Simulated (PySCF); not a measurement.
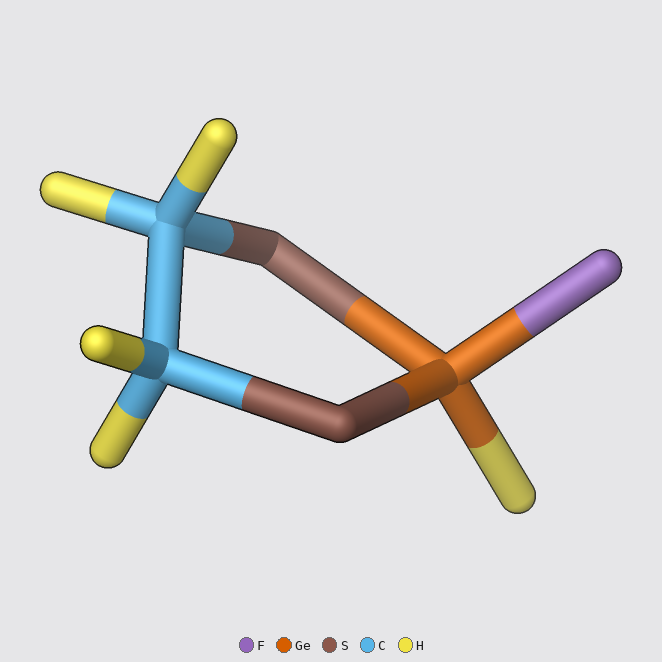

The geometry was computed by an optimisation with GFN2-xTB. No frequency run is at hand to confirm it as a minimum. Level of theory: CAM-B3LYP/def2-SVPD, gas phase (PySCF 2.14.0). Excitations: vertical, linear response.

What is the HOMO energy (Kohn–Sham orbital)?

−8.74 eV.

What is the LUMO energy (Kohn–Sham orbital)?

0.01 eV.

Give the dipole moment at this level.

3.58 D.

Give the lowest vertical singlet excitation at this level.

5.15 eV.

The geometry is semi-empirical. Around Ge such bond lengths and angles can be off by a tenth of an ångström or more and by several degrees, and values that hang on the shape move with them.

Cost: the TDDFT CAM-B3LYP/def2-SVPD run behind this (11 atoms in its input) took 57 s on one thread (processor not recorded).
